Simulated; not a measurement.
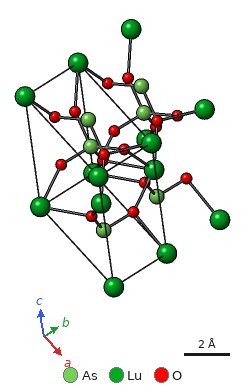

A crystal of LuAsO4 (a generated structure, set up in I4_1/amd), before the relaxation. The picture is a ball-and-stick view of the cell of the calculation, repeated 1 × 2 × 1 with one cell outlined, seen slightly off an axis.

Level of theory: DFT r2SCAN, scalar-relativistic, plane waves, PAW.

The input:
```yaml
crystal:
  lattice:
    - [-3.4740379, 3.4740379, 3.14547667]
    - [3.4740379, -3.4740379, 3.14547667]
    - [3.4740379, 3.4740379, -3.14547667]
  atoms:
    - { symbol: As, position: [0.5, 0.5, 0.0] }
    - { symbol: As, position: [0.25, 0.75, 0.5] }
    - { symbol: Lu, position: [0.75, 0.25, 0.5] }
    - { symbol: Lu, position: [0.0, 0.0, 0.0] }
    - { symbol: O, position: [0.1361, 0.3201, 0.816] }
    - { symbol: O, position: [0.6139, 0.9299, 0.684] }
    - { symbol: O, position: [0.2459, 0.9299, 0.316] }
    - { symbol: O, position: [0.5041, 0.3201, 0.184] }
    - { symbol: O, position: [0.6799, 0.8639, 0.184] }
    - { symbol: O, position: [0.0701, 0.7541, 0.684] }
    - { symbol: O, position: [0.0701, 0.3861, 0.316] }
    - { symbol: O, position: [0.6799, 0.4959, 0.816] }
basis:
  ecutwfc: 500
kpoints:
  mp_grid: { grid: [6, 6, 6] }
hamiltonian:
  xc: r2scan
scf:
  occupations: { method: gaussian, width: 0.02 }
output:
  forces: true
  stress: true
  eigenvalues: true
relax:
  adjacent_minimum: "off"
  f_tol: 0.005
  max_steps: 80
  cell: { stress_tol: 0.05 }
```

Launched with:
```bash
dft run input.yaml --threads 8 --pin off --max-ram 14336MiB --backend cpu --events-out ev --progress --plain --runs-dir out
```

> Predict the outcome.

After 4 accepted moves (6 points after the start) the energy has fallen by 5.9 meV per atom. The largest force component goes from 0.57 to 0.00017 eV/Å. Pressure: −2.95 GPa at the start and 0.00 GPa at the end. The line search rejected the trial step at point 4 of the run. The SCF was repeated once at an unchanged geometry on a basis and grid sized afresh for the cell, which shifted the energy by 0.1 meV per atom at most. The largest moves relative to the cell, 0.017 Å, are those of 8 atoms (O5, O6, O7, O8 and others). O12 goes along [−2 −1 1]. As and Lu stay in place. The volume changes by −0.6 %, with a = b = c 5.834 → 5.824 Å (−0.2 %), α 106.9° → 106.6°, β 106.9° → 106.6°, γ 114.7° → 115.3°. Some distances before and after: As1–O12 1.707 → 1.686 Å, Lu3–O12 2.239 → 2.252 Å, Lu3–O10 2.385 → 2.380 Å. The space group stays I4_1/amd (No. 141). Cost: 24 s on 8 threads of Intel(R) Xeon(R) 6975P-C (Granite Rapids), with other jobs on the host, peak memory 1.5 GiB.

Final geometry:

```xyz
12
Lattice="-3.4788 3.4788 3.1169 3.4788 -3.4788 3.1169 3.4788 3.4788 -3.1169" Properties=species:S:1:pos:R:3 pbc="T T T"
As    0.0000    0.0000    3.1169
As    3.4788    0.0000    1.5584
Lu    0.0000    3.4788    1.5584
Lu    0.0000    0.0000    0.0000
O     3.4788    2.2057   -1.1059
O     3.4788    1.2731    2.6643
O     3.4788   -1.2731    2.6643
O     0.0000    1.2731    2.0110
O     1.2731    0.0000    4.2228
O     4.7519    0.0000    0.4525
O     2.2057    0.0000    0.4525
O     2.2057    3.4788    1.1059
```

After the run, drawn alike:

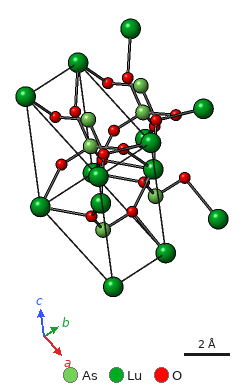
